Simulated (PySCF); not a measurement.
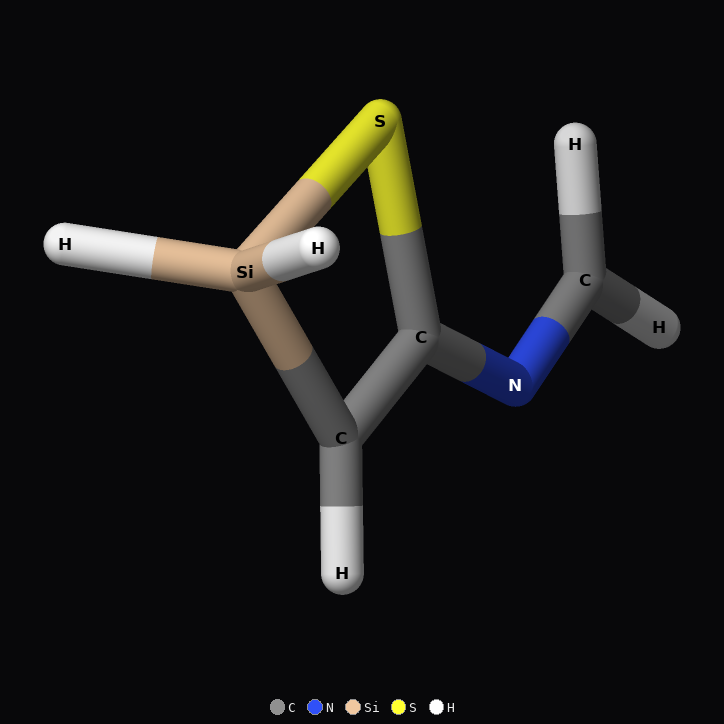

The geometry was computed by an optimisation with GFN2-xTB. No frequency run is at hand to confirm it as a minimum. Properties computed with PBE0/pcSseg-1, gas phase (PySCF 2.14.0).

Computed properties:

The species is C3H5NSSi (`C=NC1=C[SiH2]S1`).
- dipole moment: 0.62 D
- HOMO energy (Kohn–Sham orbital): −6.45 eV
- LUMO energy (Kohn–Sham orbital): −1.90 eV
- HOMO–LUMO gap: 4.55 eV

The geometry is semi-empirical. Around Si such bond lengths and angles can be off by a tenth of an ångström or more and by several degrees, and values that hang on the shape move with them.

The PBE0/pcSseg-1 NMR shielding run behind this (11 atoms in its input) took 30 s of wall time on one thread of Arm Neoverse N1, with a peak memory of 0.69 GiB. The host was shared, so the time is rough.
